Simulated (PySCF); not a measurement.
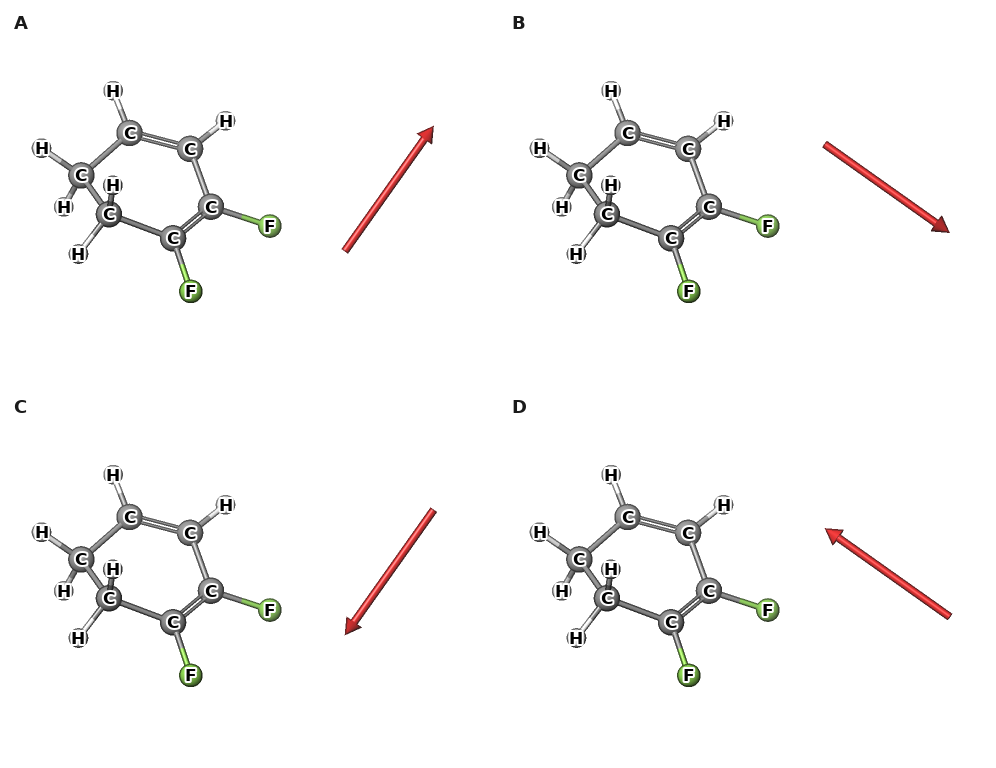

The same molecule four times, each with an arrow. The computed structure is the end point of a GFN2-xTB optimisation. No frequency run is at hand to confirm it as a minimum. Properties computed with CAM-B3LYP/def2-SVPD, gas phase (PySCF 2.14.0).

Which arrow points along the dipole moment, from the negative to the positive end?

Answer. D. The dipole moment is 3.30 D.

Timing: the TDDFT CAM-B3LYP/def2-SVPD run behind this (14 atoms in its input) took 80 s of wall time on one thread of Arm Neoverse N1, with a peak memory of 0.96 GiB. The host was shared, so the time is rough.
